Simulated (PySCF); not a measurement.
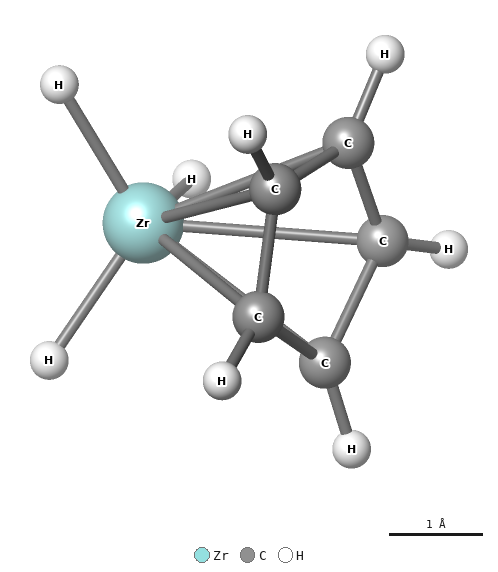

C₅H₈Zr, before the relaxation. The picture is a ball-and-stick view, seen from a free direction.

The start comes from GFN2-xTB. Its atoms were then displaced at random by about 0.03 Å.

Computed with PBE0-D3(BJ)/def2-SVP geometry optimisation, gas phase (PySCF).

```xyz
14

Zr    0.0461   -0.0693   -1.5211
C    -1.2082   -0.1069    0.7405
C    -0.5077    1.1012    0.7329
C     1.0239    0.7814    0.7218
C     1.0213   -0.6571    0.6962
C    -0.2871   -1.1576    0.7357
H    -2.2345   -0.1807    0.8947
H    -0.8071    2.1195    0.8936
H     1.7420    1.4863    0.9201
H     1.9395   -1.2105    0.8805
H    -0.5569   -2.2268    0.9058
H     1.7189   -0.0047   -2.1870
H    -0.9534    1.5466   -2.2036
H    -0.9563   -1.4653   -2.1670
```

### What does the optimiser find from here?

After 9 geometry steps the energy has fallen by 24.9 kcal/mol. The atom that moves furthest after the best rigid fit is H13 (0.32 Å). Largest moves by element: H 0.32 Å, Zr 0.12 Å, C 0.10 Å. Among the contacts that change: Zr1–H13 2.019 → 1.863 Å, C3–C4 1.565 → 1.416 Å, Zr1–C3 2.599 → 2.483 Å, Zr1–C2 2.586 → 2.474 Å. Among the angles between lasting bonds that change: Zr1–C4–H9 131.1° → 117.7°, Zr1–C2–H7 127.5° → 117.5°, Zr1–C5–H10 126.9° → 118.1°. The run took 75 s on 1 thread of Intel(R) Xeon(R) 6975P-C, with other jobs on the host.

The structure at the end:

```xyz
14

Zr   -0.0117   -0.0031   -1.4324
C    -1.1942   -0.0861    0.7391
C    -0.4474    1.1175    0.7401
C     0.9250    0.7685    0.7170
C     1.0235   -0.6442    0.7162
C    -0.2898   -1.1754    0.7341
H    -2.2816   -0.1623    0.7181
H    -0.8539    2.1266    0.7509
H     1.7633    1.4642    0.6836
H     1.9505   -1.2155    0.6894
H    -0.5595   -2.2299    0.7347
H     1.7792   -0.0096   -1.9534
H    -0.9047    1.5667   -1.8878
H    -0.9181   -1.5611   -1.9063
```

After the run, drawn alike:

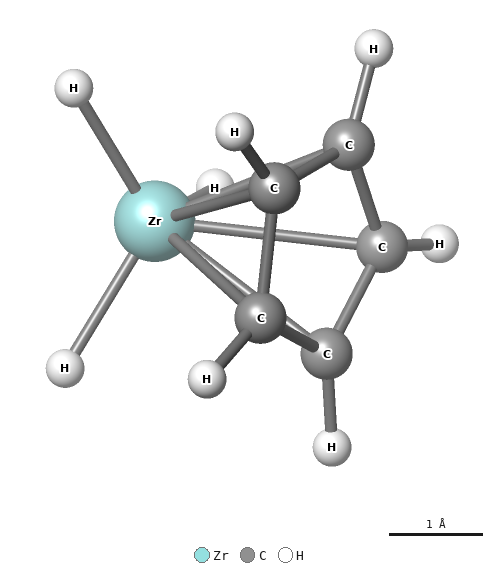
